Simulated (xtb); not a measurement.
**Run report: SnHF₃, geometry relaxation (part 1 of 3)**

- system: SnHF₃
- method: GFN2-xTB (xtb 6.7.1)

The geometry comes from this level: PBE0-D4/def2-TZVP.

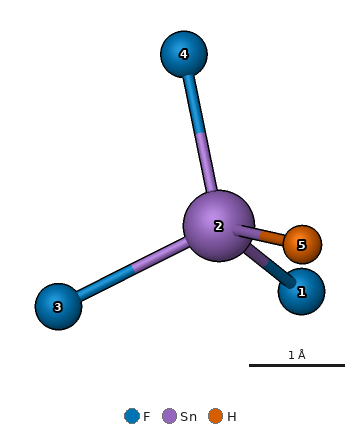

Fig. 1: The starting structure (ball-and-stick view, seen at a tilt; atoms are numbered from 1 in the order of the input). Sticks mark near contacts.

Input file (start.xyz):
```
5

F     -0.32390    -0.54790     1.72770
Sn     0.12720    -0.00680    -0.02720
F     -0.79490     1.62340    -0.28820
F     -0.74270    -1.24670    -1.15940
H      1.78420     0.10450    -0.29430
```

File .CHRG:
```
0
```

File .UHF:
```
0
```

Command:
```bash
xtb start.xyz --ohess vtight --gfn 2 > start.out 2> xtb.err
```

Log:
```
* xtb version 6.7.1
   ID    Z sym.   atoms
    1    9 F      1, 3, 4
    2   50 Sn     2
    3    1 H      5

           -------------------------------------------------
          |                Calculation Setup                |
           -------------------------------------------------

          program call               : xtb start.xyz --ohess vtight --gfn 2
          coordinate file            : start.xyz
          omp threads                :                     1

           -------------------------------------------------
          |                 G F N 2 - x T B                 |
           -------------------------------------------------

      * Hamiltonian:
        H0-scaling (s, p, d)           1.850000    2.230000    2.230000
        zeta-weighting                 0.500000
      * Dispersion:
        s8                             2.700000
        a1                             0.520000
        a2                             5.000000
        s9                             5.000000
      * Repulsion:
        kExp                           1.500000    1.000000
        rExp                           1.000000
      * Coulomb:
        alpha                          2.000000
        third order                    shell-resolved
        anisotropic                    true
        a3                             3.000000
        a5                             4.000000
        cn-shift                       1.200000
        cn-exp                         4.000000
        max-rad                        5.000000

          ...................................................
          :                      SETUP                      :
          :.................................................:
          :  # basis functions                  23          :
          :  # atomic orbitals                  22          :
          :  # shells                           10          :
          :  # electrons                        26          :
          :  max. iterations                   250          :
          :  Hamiltonian                  GFN2-xTB          :
          :  restarted?                      false          :
          :  GBSA solvation                  false          :
          :  PC potential                    false          :
          :  electronic temp.          300.0000000     K    :
          :  accuracy                    1.0000000          :
          :  -> integral cutoff          0.2500000E+02      :
          :  -> integral neglect         0.1000000E-07      :
          :  -> SCF convergence          0.1000000E-05 Eh   :
          :  -> wf. convergence          0.1000000E-03 e    :
          :  Broyden damping             0.4000000          :
          :  net charge                          0          :
          :  unpaired electrons                  0          :
          ...................................................

 iter      E             dE          RMSdq      gap      omega  full diag
   1    -14.4031801 -0.144032E+02  0.126E+01    3.75       0.0  T
   2    -14.6010505 -0.197870E+00  0.160E+01    8.18       1.0  T
   3    -16.5464419 -0.194539E+01  0.833E+00    5.95       1.0  T
   4    -16.7003863 -0.153944E+00  0.550E+00    5.62       1.0  T
   5    -16.8648364 -0.164450E+00  0.155E+00    5.05       1.0  T
   6    -16.8643694  0.467014E-03  0.864E-01    5.16       1.0  T
   7    -16.8652813 -0.911851E-03  0.510E-01    5.07       1.0  T
   8    -16.8667366 -0.145537E-02  0.699E-02    5.11       1.0  T
   9    -16.8667365  0.183214E-06  0.401E-02    5.10       1.1  T
  10    -16.8667329  0.354263E-05  0.423E-02    5.10       1.1  T
  11    -16.8667394 -0.653324E-05  0.345E-03    5.10      13.0  T
  12    -16.8667392  0.218201E-06  0.670E-03    5.10       6.7  T
  13    -16.8667395 -0.242363E-06  0.875E-04    5.10      51.1  T
  14    -16.8667395 -0.110926E-09  0.302E-04    5.10     148.2  T

   *** convergence criteria satisfied after 14 iterations ***

         #    Occupation            Energy/Eh            Energy/eV
      -------------------------------------------------------------
         1        2.0000           -0.9304742             -25.3195
       ...           ...                  ...                  ...
         7        2.0000           -0.5381437             -14.6436
         8        2.0000           -0.5253692             -14.2960
         9        2.0000           -0.5253680             -14.2960
        10        2.0000           -0.5186243             -14.1125
        11        2.0000           -0.5182587             -14.1025
        12        2.0000           -0.5182571             -14.1025
        13        2.0000           -0.5133209             -13.9682 (HOMO)
        14                         -0.3257892              -8.8652 (LUMO)
        15                         -0.1882040              -5.1213
        16                         -0.1881937              -5.1210
        17                         -0.1473595              -4.0099
        18                         -0.1225525              -3.3348
       ...                                ...                  ...
        22                          0.4838889              13.1673
      -------------------------------------------------------------
                  HL-Gap            0.1875317 Eh            5.1030 eV
             Fermi-level           -0.4195550 Eh          -11.4167 eV

 SCC (total)                   0 d,  0 h,  0 min,  0.003 sec
 SCC setup                      ...        0 min,  0.000 sec (  2.152%)
 Dispersion                     ...        0 min,  0.000 sec (  0.865%)
 classical contributions        ...        0 min,  0.000 sec (  0.495%)
 integral evaluation            ...        0 min,  0.000 sec ( 14.948%)
 iterations                     ...        0 min,  0.002 sec ( 60.971%)
 molecular gradient             ...        0 min,  0.001 sec ( 18.559%)
 printout                       ...        0 min,  0.000 sec (  1.530%)

         :::::::::::::::::::::::::::::::::::::::::::::::::::::
         ::                     SUMMARY                     ::
         :::::::::::::::::::::::::::::::::::::::::::::::::::::
         :: total energy             -16.857008448092 Eh    ::
         :: gradient norm              0.015624606644 Eh/a0 ::
         :: HOMO-LUMO gap              5.102997032761 eV    ::
         ::.................................................::
         :: SCC energy               -16.866739043840 Eh    ::
         :: -> isotropic ES            0.015596514307 Eh    ::
         :: -> anisotropic ES          0.001515566984 Eh    ::
         :: -> anisotropic XC         -0.005447854157 Eh    ::
         :: -> dispersion             -0.001965872713 Eh    ::
         :: repulsion energy           0.009730595748 Eh    ::
         :: add. restraining           0.000000000000 Eh    ::
         :: total charge               0.000000000000 e     ::
         :::::::::::::::::::::::::::::::::::::::::::::::::::::

      -----------------------------------------------------------
     |                   =====================                   |
     |                        A N C O P T                        |
     |                   =====================                   |
     |               Approximate Normal Coordinate               |
     |                Rational Function Optimizer                |
      -----------------------------------------------------------
      -----------------------------------------------------------
     |                   =====================                   |
     |                        A N C O P T                        |
     |                   =====================                   |
     |               Approximate Normal Coordinate               |
     |                Rational Function Optimizer                |
      -----------------------------------------------------------

          ...................................................
          :                      SETUP                      :
          :.................................................:
          :   optimization level         verytight          :
          :   max. optcycles                   200          :
          :   ANC micro-cycles                  20          :
          :   degrees of freedom                 9          :
          :.................................................:
          :   RF solver                   davidson          :
          :   write xtbopt.log                true          :
          :   linear?                        false          :
          :   energy convergence         0.1000000E-06 Eh   :
          :   grad. convergence          0.2000000E-03 Eh/α :
          :   maxmium RF displ.          1.0000000          :
          :   Hlow (freq-cutoff)         0.1000000E-01      :
          :   Hmax (freq-cutoff)         5.0000000          :
          :   S6 in model hess.         20.0000000          :
          ...................................................

generating ANC from exact Hessian ...
Using Lindh-Hessian (1995)
 Shifting diagonal of input Hessian by    2.6982768732299427E-003
 Lowest  eigenvalues of input Hessian
    0.000000    0.000000    0.000000    0.000000    0.000000    0.000000
    0.010000    0.010001    0.020075    0.021131    0.021131    0.148222
    0.482710    0.657268    0.657332
 Highest eigenvalues
    0.021131    0.021131    0.148222    0.482710    0.657268    0.657332

........................................................................
.............................. CYCLE    1 ..............................
........................................................................

 iter      E             dE          RMSdq      gap      omega  full diag
   1    -16.8667395 -0.168667E+02  0.422E-05    5.10       0.0  T
   2    -16.8667395 -0.742517E-12  0.149E-05    5.10    3002.2  T
   3    -16.8667395 -0.164846E-11  0.209E-05    5.10    2141.1  T
     SCC iter.                  ...        0 min,  0.001 sec
     gradient                   ...        0 min,  0.001 sec
 * total energy  :   -16.8570084 Eh     change       -0.1112426E-09 Eh
   gradient norm :     0.0156217 Eh/α   predicted     0.0000000E+00 (-100.00%)
   displ. norm   :     0.1199699 α      lambda       -0.8242454E-03
   maximum displ.:     0.1132155 α      in ANC's #3, #7, #6, ...

........................................................................
.............................. CYCLE    2 ..............................
........................................................................

 iter      E             dE          RMSdq      gap      omega  full diag
   1    -16.8673012 -0.168673E+02  0.109E+00    5.10       0.0  T
   2    -16.8673916 -0.904407E-04  0.693E-01    5.09       1.0  T
   3    -16.8673916  0.711578E-07  0.169E-02    5.09       2.6  T
   4    -16.8673922 -0.578305E-06  0.930E-03    5.09       4.8  T
   5    -16.8673919  0.301260E-06  0.664E-03    5.09       6.7  T
   6    -16.8673922 -0.315748E-06  0.281E-04    5.09     159.0  T
   7    -16.8673922  0.118909E-10  0.137E-04    5.09     325.9  T
     SCC iter.                  ...        0 min,  0.001 sec
     gradient                   ...        0 min,  0.001 sec
 * total energy  :   -16.8574528 Eh     change       -0.4443067E-03 Eh
   gradient norm :     0.0031938 Eh/α   predicted    -0.4180534E-03 (  -5.91%)
   displ. norm   :     0.0265145 α      lambda       -0.5407200E-04
   maximum displ.:     0.0210479 α      in ANC's #3, #6, #7, ...

........................................................................
.............................. CYCLE    3 ..............................
........................................................................

 iter      E             dE          RMSdq      gap      omega  full diag
   1    -16.8669882 -0.168670E+02  0.203E-01    5.00       0.0  T
   2    -16.8669884 -0.125783E-06  0.137E-01    5.00       1.0  T
   3    -16.8669370  0.513802E-04  0.754E-02    4.99       1.0  T
   4    -16.8669912 -0.542250E-04  0.307E-03    5.00      14.6  T
   5    -16.8669912  0.739507E-08  0.226E-03    5.00      19.8  T
   6    -16.8669912 -0.106217E-07  0.389E-04    5.00     114.9  T
   7    -16.8669912 -0.199599E-09  0.593E-05    5.00     754.4  T
     SCC iter.                  ...        0 min,  0.001 sec
     gradient                   ...        0 min,  0.001 sec
 * total energy  :   -16.8574926 Eh     change       -0.3986213E-04 Eh
   gradient norm :     0.0020031 Eh/α   predicted    -0.2705446E-04 ( -32.13%)
   displ. norm   :     0.0218029 α      lambda       -0.4021134E-04
   maximum displ.:     0.0192776 α      in ANC's #6, #7, #3, ...

........................................................................
.............................. CYCLE    4 ..............................
........................................................................

 iter      E             dE          RMSdq      gap      omega  full diag
   1    -16.8665163 -0.168665E+02  0.502E-02    4.90       0.0  T
   2    -16.8665167 -0.371125E-06  0.300E-02    4.90       1.5  T
   3    -16.8665154  0.124949E-05  0.292E-02    4.90       1.5  T
   4    -16.8665192 -0.380282E-05  0.602E-03    4.90       7.4  T
   5    -16.8665193 -0.365786E-07  0.241E-03    4.90      18.6  T
   6    -16.8665193 -0.392969E-08  0.745E-05    4.90     599.9  T
   7    -16.8665193  0.913047E-12  0.360E-05    4.90    1242.0  T
     SCC iter.                  ...        0 min,  0.001 sec
     gradient                   ...        0 min,  0.001 sec
 * total energy  :   -16.8575178 Eh     change       -0.2515934E-04 Eh
   gradient norm :     0.0008465 Eh/α   predicted    -0.2011689E-04 ( -20.04%)
   displ. norm   :     0.0235969 α      lambda       -0.8491117E-05
   maximum displ.:     0.0197205 α      in ANC's #3, #6, #7, ...

........................................................................
.............................. CYCLE    5 ..............................
........................................................................

 iter      E             dE          RMSdq      gap      omega  full diag
   1    -16.8662997 -0.168663E+02  0.225E-01    4.85       0.0  T
   2    -16.8663003 -0.589897E-06  0.135E-01    4.85       1.0  T
   3    -16.8662980  0.235267E-05  0.226E-02    4.85       2.0  T
   4    -16.8663005 -0.250636E-05  0.341E-03    4.85      13.1  T
   5    -16.8663006 -0.710477E-07  0.186E-03    4.85      24.1  T
   6    -16.8663006 -0.195356E-08  0.280E-04    4.85     160.0  T
   7    -16.8663006 -0.220194E-09  0.743E-05    4.85     602.0  T
     SCC iter.                  ...        0 min,  0.001 sec
     gradient                   ...        0 min,  0.001 sec
 * total energy  :   -16.8575236 Eh     change       -0.5823865E-05 Eh
   gradient norm :     0.0002625 Eh/α   predicted    -0.4247686E-05 ( -27.06%)
   displ. norm   :     0.0057133 α      lambda       -0.7780919E-06
   maximum displ.:     0.0045140 α      in ANC's #3, #6, #7, ...

........................................................................
.............................. CYCLE    6 ..............................
........................................................................

 iter      E             dE          RMSdq      gap      omega  full diag
   1    -16.8663903 -0.168664E+02  0.444E-02    4.87       0.0  T
   2    -16.8663903  0.132789E-07  0.300E-02    4.87       1.5  T
   3    -16.8663878  0.246666E-05  0.166E-02    4.87       2.7  T
   4    -16.8663904 -0.260455E-05  0.692E-04    4.87      64.6  T
   5    -16.8663904 -0.941323E-09  0.133E-04    4.87     336.5  T
   6    -16.8663904 -0.372680E-11  0.712E-05    4.87     628.5  T
     SCC iter.                  ...        0 min,  0.000 sec
     gradient                   ...        0 min,  0.001 sec
 * total energy  :   -16.8575241 Eh     change       -0.5420731E-06 Eh
   gradient norm :     0.0000193 Eh/α   predicted    -0.3883965E-06 ( -28.35%)
   displ. norm   :     0.0004900 α      lambda       -0.2519267E-08
   maximum displ.:     0.0004565 α      in ANC's #3, #6, #7, ...

........................................................................
.............................. CYCLE    7 ..............................
........................................................................

 iter      E             dE          RMSdq      gap      omega  full diag
   1    -16.8663854 -0.168664E+02  0.467E-03    4.87       0.0  T
   2    -16.8663854  0.413038E-10  0.303E-03    4.87      14.8  T
   3    -16.8663854  0.112522E-07  0.114E-03    4.87      39.2  T
   4    -16.8663854 -0.118136E-07  0.839E-05    4.87     533.0  T
   5    -16.8663854 -0.253912E-10  0.249E-05    4.87    1793.6  T
     SCC iter.                  ...        0 min,  0.000 sec
     gradient                   ...        0 min,  0.001 sec
 * total energy  :   -16.8575241 Eh     change       -0.3032302E-08 Eh
   gradient norm :     0.0000004 Eh/α   predicted    -0.2036067E-08 ( -32.85%)
   displ. norm   :     0.0000070 α      lambda        0.2237400E-08
   maximum displ.:     0.0000036 α      in ANC's #1, #4, #6, ...

   *** GEOMETRY OPTIMIZATION CONVERGED AFTER 7 ITERATIONS ***

------------------------------------------------------------------------
 total energy gain   :        -0.0005157 Eh       -0.3236 kcal/mol
 total RMSD          :         0.0552514 a0        0.0292 Å
 total power (kW/mol):        -0.1934233 (step) -122.1434 (real)
------------------------------------------------------------------------
```

The xtb run behind this (5 atoms in its input) needed 0.1 s on one thread of AMD EPYC 9R14 (Zen 4). The host was shared with other jobs, which can slow a run.
